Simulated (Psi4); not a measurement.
# One shape, several levels: doublet CH3NS+

We compute a comparison of 5 runs (U-r2SCAN/aug-cc-pVDZ, UBLYP/aug-cc-pVDZ, UM06-L/aug-cc-pVDZ, USVWN5/aug-cc-pVDZ, UTPSS/aug-cc-pVDZ) of doublet CH3NS+. 

The calculation is run with Psi4 1.11.

**1. Starting point**

CH3NS+ has 6 atoms, charge +1, and is taken as a doublet. SMILES of the parent species: `NC=S`. Geometry: relaxed at PBE0-D4/def2-TZVP. That shape belongs to the parent species and isn't relaxed for this state.

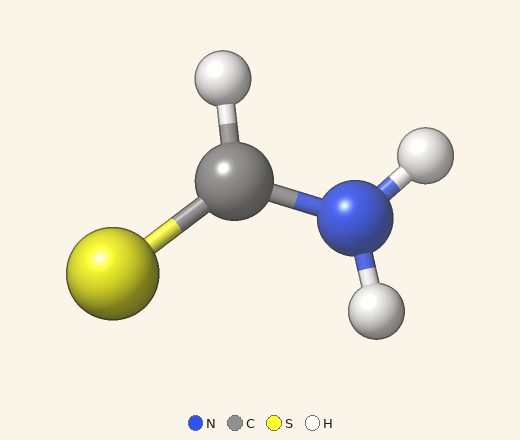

Viewed from a chosen angle; nitrogen blue, carbon grey, sulfur yellow, hydrogen white.

**2. The energy at U-r2SCAN/aug-cc-pVDZ (run 1)**

The input, input.dat:

```
memory 2200 mb

molecule molecule1 {
  1 2
  N     -1.20243273    -0.09168951    -0.66779142
  C      0.96963737     0.26658366     0.56162660
  S      2.96581177    -1.92837102     1.38978018
  H     -1.71199738    -1.85930153    -1.15745725
  H     -2.34316591     1.35841073    -1.11805646
  H      1.32214688     2.25434878     0.99191724
  units au
  symmetry c1
}

set basis aug-cc-pVDZ
set reference uks
set puream true
set e_convergence 1e-09
set d_convergence 1e-08
set scf_type pk
set dft_radial_points 99
set dft_spherical_points 590
set maxiter 100

E = energy("r2scan")
```

Command:

```bash
psi4 -n 1 input.dat output.dat
```

output.dat:

```text
[...]
  Running in c1 symmetry.
[...]
  Nuclear repulsion =   95.091830033037226
[...]
  Multiplicity = 2
[...]
  Nalpha       = 16
  Nbeta        = 15
[...]
    Number of basis functions: 100
[...]
   @UKS iter   1:  -492.05942751974987    3.91862e-01   9.05241e-03 ADIIS/DIIS
[...]
   @UKS iter  15:  -492.47186404429181   -1.30740e-12   8.43106e-09 DIIS
[...]
   @S^2 Observed:                7.584797360E-01
[...]
    Orbital Energies [Eh]
    ---------------------
    Alpha Occupied:
       1A    -88.857191     2A    -14.474122     3A    -10.396460
       4A     -8.153150     5A     -6.105489     6A     -6.096484
       7A     -6.090404     8A     -1.173063     9A     -1.019325
      10A     -0.844409    11A     -0.774935    12A     -0.704642
      13A     -0.626704    14A     -0.608117    15A     -0.532470
      16A     -0.496942
    Alpha Virtual:
      17A     -0.314077    18A     -0.184683    19A     -0.162224
      20A     -0.136726    21A     -0.113066    22A     -0.081054
      23A     -0.077459    24A     -0.063320    25A     -0.051655
[...]
  @UKS Final Energy:  -492.47186404429181
   => Energetics <=
    Nuclear Repulsion Energy =             95.0918300330372261
    One-Electron Energy =                -857.0613335965629176
    Two-Electron Energy =                 308.2579577202546943
    DFT Exchange-Correlation Energy =     -38.7603182010208229
    Empirical Dispersion Energy =           0.0000000000000000
    VV10 Nonlocal Energy =                  0.0000000000000000
    Total Energy =                       -492.4718640442918058
[...]
 Multipole Moments:
 ------------------------------------------------------------------------------------
     Multipole            Electronic (a.u.)      Nuclear  (a.u.)        Total (a.u.)
 ------------------------------------------------------------------------------------
 L = 1.  Multiply by 2.5417464519 to convert [e a0] to [Debye]
 Dipole X            :          2.4707335           -3.4496468           -0.9789133
 Dipole Y            :         -1.6692988            2.2693041            0.6000053
 Dipole Z            :          1.1502595           -1.6134354           -0.4631759
 Magnitude           :                                                    1.2380669
[...]
```

It took 96 s on 1 thread of AMD EPYC 7R43 (Zen 3), shared host; peak memory 1.3 GiB.

**3. Energy and gradient at UBLYP/aug-cc-pVDZ (run 2)**

The input, run.py:

```python
import psi4

psi4.set_memory('2200 MB')
psi4.set_num_threads(1)
psi4.core.set_output_file('output.dat', False)

molecule = psi4.geometry("""
1 2
N
C 1 1.334295
S 2 1.630036 1 126.02122
H 1 1.007368 2 119.20541 3 -0.00058
H 1 1.004991 4 119.15796 2 179.98712
H 2 1.092289 1 112.68043 5 0.01602
units angstrom
symmetry c1
""")

options = {'basis': 'aug-cc-pVDZ', 'reference': 'uks', 'puream': True, 'e_convergence': 1e-09, 'd_convergence': 1e-08, 'scf_type': 'pk', 'dft_radial_points': 99, 'dft_spherical_points': 590, 'maxiter': 100}
psi4.set_options(options)

e, wfn = psi4.gradient('blyp', return_wfn=True)
psi4.oeprop(wfn, 'LOWDIN_CHARGES', 'MAYER_INDICES', 'DIPOLE', title='BLYP')
print('gradient / Eh bohr^-1')
print(e.np.round(6))
print(f'energy = {wfn.energy():.10f} Eh')
```

Command:

```bash
python run.py
```

output.dat:

```text
[...]
  Running in c1 symmetry.
[...]
  Nuclear repulsion =   95.091810876653966
[...]
  Multiplicity = 2
[...]
  Nalpha       = 16
  Nbeta        = 15
[...]
    Number of basis functions: 100
[...]
   @UKS iter   1:  -491.94303739584018    5.76302e-01   1.07288e-02 DIIS/ADIIS
[...]
   @UKS iter  13:  -492.52060909432316   -2.11458e-11   9.59267e-09 DIIS
[...]
   @S^2 Observed:                7.538026812E-01
[...]
  @UKS Final Energy:  -492.52060909432316
   => Energetics <=
    Nuclear Repulsion Energy =             95.0918108766539660
    One-Electron Energy =                -857.0823190976200294
    Two-Electron Energy =                 308.2739711194172969
    DFT Exchange-Correlation Energy =     -38.8040719927743964
    Empirical Dispersion Energy =           0.0000000000000000
    VV10 Nonlocal Energy =                  0.0000000000000000
    Total Energy =                       -492.5206090943231629
[...]
  -Total Gradient:
     Atom            X                  Y                   Z
    ------   -----------------  -----------------  -----------------
       1       -0.000002151201     0.008734679854    -0.021664001843
       2        0.000004140123    -0.029690741249     0.043510653570
       3        0.000001060901     0.030877642757    -0.030396316894
       4       -0.000001433982     0.008946210274     0.012896186845
       5        0.000001507748    -0.012901021284     0.008090756733
       6       -0.000003124073    -0.005966781913    -0.012442295772
[...]
 Multipole Moments:
 ------------------------------------------------------------------------------------
     Multipole            Electronic (a.u.)      Nuclear  (a.u.)        Total (a.u.)
 ------------------------------------------------------------------------------------
 L = 1.  Multiply by 2.5417464519 to convert [e a0] to [Debye]
 Dipole X            :         -0.0000257            0.0001228            0.0000971
 Dipole Y            :         -2.0731430            2.8013631            0.7282202
 Dipole Z            :          2.4710561           -3.4358911           -0.9648350
 Magnitude           :                                                    1.2088057
[...]
```

The script printed:

```text
gradient / Eh bohr^-1
[[-2.0000e-06  8.7350e-03 -2.1664e-02]
 [ 4.0000e-06 -2.9691e-02  4.3511e-02]
 [ 1.0000e-06  3.0878e-02 -3.0396e-02]
 [-1.0000e-06  8.9460e-03  1.2896e-02]
 [ 2.0000e-06 -1.2901e-02  8.0910e-03]
 [-3.0000e-06 -5.9670e-03 -1.2442e-02]]
energy = -492.5206090943 Eh
```

It took 43 s on 1 thread of AMD EPYC 7R43 (Zen 3), shared host; peak memory 0.99 GiB.

**4. Energy and gradient at UM06-L/aug-cc-pVDZ (run 3)**

The input, run.py:

```python
import psi4

psi4.set_memory(2200000000)
psi4.set_num_threads(1)
psi4.core.set_output_file('ch3ns.out', False)

m = psi4.geometry("""
1 2
N     -0.636300    -0.048520    -0.353380
C      0.513110     0.141070     0.297200
S      1.569440    -1.020450     0.735440
H     -0.905950    -0.983900    -0.612500
H     -1.239950     0.718840    -0.591650
H      0.699650     1.192950     0.524900
symmetry c1
no_reorient
no_com
""")

psi4.set_options({
    'basis': 'aug-cc-pVDZ',
    'reference': 'uks',
    'puream': True,
    'e_convergence': 1e-09,
    'd_convergence': 1e-08,
    'scf_type': 'pk',
    'dft_radial_points': 99,
    'dft_spherical_points': 590,
    'maxiter': 100,
})

E, wfn = psi4.gradient('m06-l', return_wfn=True)
print('gradient / Eh bohr^-1')
print(E.np.round(6))
print(f'energy = {wfn.energy():.10f} Eh')
```

Command:

```bash
python run.py
```

ch3ns.out:

```text
[...]
  Running in c1 symmetry.
[...]
  Nuclear repulsion =   95.091829902267335
[...]
  Multiplicity = 2
[...]
  Nalpha       = 16
  Nbeta        = 15
[...]
    Number of basis functions: 100
[...]
   @UKS iter   1:  -492.14639026275267    3.32361e-01   8.78660e-03 DIIS/ADIIS
[...]
   @UKS iter  14:  -492.53593229623164   -2.55795e-12   5.27940e-09 DIIS
[...]
   @S^2 Observed:                7.580696641E-01
[...]
  @UKS Final Energy:  -492.53593229623164
   => Energetics <=
    Nuclear Repulsion Energy =             95.0918299022673352
    One-Electron Energy =                -857.1437972497701594
    Two-Electron Energy =                 308.3595308724763981
    DFT Exchange-Correlation Energy =     -38.8434958212052521
    Empirical Dispersion Energy =           0.0000000000000000
    VV10 Nonlocal Energy =                  0.0000000000000000
    Total Energy =                       -492.5359322962316355
[...]
 Multipole Moments:
 ------------------------------------------------------------------------------------
     Multipole            Electronic (a.u.)      Nuclear  (a.u.)        Total (a.u.)
 ------------------------------------------------------------------------------------
 L = 1.  Multiply by 2.5417464519 to convert [e a0] to [Debye]
 Dipole X            :        -41.6707439           42.1207670            0.4500231
 Dipole Y            :         27.7878858          -28.1428030           -0.3549172
 Dipole Z            :        -19.4447470           19.6481061            0.2033591
 Magnitude           :                                                    0.6081463
[...]
  -Total Gradient:
     Atom            X                  Y                   Z
    ------   -----------------  -----------------  -----------------
       1       -0.029309751421     0.004811867181    -0.015433946506
       2        0.047804459661    -0.016388189159     0.024152258593
       3       -0.021554239439     0.016314622253    -0.009826430526
       4        0.007009581669     0.004166658460     0.004329435675
       5        0.004552623000    -0.006340866025     0.001726170677
       6       -0.008473510706    -0.002579023782    -0.004933355495
[...]
```

The script printed:

```text
gradient / Eh bohr^-1
[[-0.02931   0.004812 -0.015434]
 [ 0.047804 -0.016388  0.024152]
 [-0.021554  0.016315 -0.009826]
 [ 0.00701   0.004167  0.004329]
 [ 0.004553 -0.006341  0.001726]
 [-0.008474 -0.002579 -0.004933]]
energy = -492.5359322962 Eh
```

Run time: 2.1 min. Hardware: 1 thread of AMD EPYC 7R43 (Zen 3), shared host; peak memory 1.3 GiB.

Run 4 isn't shown in full; the table further down has it.

**5. Energy and gradient at UTPSS/aug-cc-pVDZ (run 5)**

The input, calc.inp:

```
memory 2.2 GB

molecule {
  1 2
  N
  C 1 R2
  S 2 R3 1 A3
  H 1 R4 2 A4 3 D4
  H 1 R5 4 A5 2 D5
  H 2 R6 1 A6 5 D6

  R2 = 1.334295
  R3 = 1.630036
  A3 = 126.02122
  R4 = 1.007368
  A4 = 119.20541
  D4 = -0.00058
  R5 = 1.004991
  A5 = 119.15796
  D5 = 179.98712
  R6 = 1.092289
  A6 = 112.68043
  D6 = 0.01602
  symmetry c1
}

set basis aug-cc-pVDZ
set reference uks
set puream true
set e_convergence 1e-09
set d_convergence 1e-08
set scf_type pk
set dft_radial_points 99
set dft_spherical_points 590
set maxiter 100

gradient("tpss")
```

Command:

```bash
psi4 -i calc.inp -o calc.out -n 1
```

calc.out:

```text
[...]
  Running in c1 symmetry.
[...]
  Nuclear repulsion =   95.091810876653966
[...]
  Multiplicity = 2
[...]
  Nalpha       = 16
  Nbeta        = 15
[...]
    Number of basis functions: 100
[...]
   @UKS iter   1:  -492.11113153887663    4.63147e-01   9.77219e-03 DIIS/ADIIS
[...]
   @UKS iter  14:  -492.59186412084608   -3.86535e-12   5.76046e-09 DIIS
[...]
   @S^2 Observed:                7.553500939E-01
[...]
  @UKS Final Energy:  -492.59186412084608
   => Energetics <=
    Nuclear Repulsion Energy =             95.0918108766539660
    One-Electron Energy =                -857.1532742620713634
    Two-Electron Energy =                 308.3590463380632514
    DFT Exchange-Correlation Energy =     -38.8894470734919651
    Empirical Dispersion Energy =           0.0000000000000000
    VV10 Nonlocal Energy =                  0.0000000000000000
    Total Energy =                       -492.5918641208460826
[...]
 Multipole Moments:
 ------------------------------------------------------------------------------------
     Multipole            Electronic (a.u.)      Nuclear  (a.u.)        Total (a.u.)
 ------------------------------------------------------------------------------------
 L = 1.  Multiply by 2.5417464519 to convert [e a0] to [Debye]
 Dipole X            :         -0.0000252            0.0001228            0.0000977
 Dipole Y            :         -2.0493287            2.8013631            0.7520344
 Dipole Z            :          2.4397016           -3.4358911           -0.9961895
 Magnitude           :                                                    1.2481784
[...]
  -Total Gradient:
     Atom            X                  Y                   Z
    ------   -----------------  -----------------  -----------------
       1       -0.000002440124     0.009982710359    -0.025969291792
       2        0.000004193675    -0.030556192416     0.046408093210
       3        0.000001150151     0.027172268987    -0.026884002570
       4       -0.000001557429     0.006543110228     0.011270053518
       5        0.000002060230    -0.010714873924     0.006235517763
       6       -0.000003407044    -0.002427135658    -0.011067711974
[...]
```

Run time: 1.7 min. Hardware: 1 thread of AMD EPYC 7R43 (Zen 3), shared host; peak memory 1.3 GiB.

**6. All runs side by side**

```csv
run,level,task,properties,energy (Eh),HOMO energy (eV),LUMO energy (eV),⟨S²⟩,wall time
1,U-r2SCAN/aug-cc-pVDZ,energy,–,-492.471864,-13.19,-11.71,0.758,96 s
2,UBLYP/aug-cc-pVDZ,gradient,"(lowdin, mayer, dipole)",-492.520609,-12.80,-12.11,0.754,43 s
3,UM06-L/aug-cc-pVDZ,gradient,–,-492.535932,-13.14,-11.98,0.758,2.1 min
4,USVWN5/aug-cc-pVDZ,gradient,–,-490.362421,-13.05,-12.58,0.753,37 s
5,UTPSS/aug-cc-pVDZ,gradient,–,-492.591864,-12.99,-11.97,0.755,1.7 min
```

**7. What came out**

| quantity | value |
| --- | --- |
| run 5: total energy | -492.59186 Eh |
| run 5: HOMO energy (highest over α and β) | -12.99 eV |
| run 5: LUMO energy (lowest over α and β) | -11.97 eV |
| run 5: ⟨S²⟩ | 0.755 |
| run 5: largest force on an atom | 2.857 eV/Å |

In words: Totals of different functionals can't be ranked against each other. All runs together took 6.7 min, the longest 2.1 min.
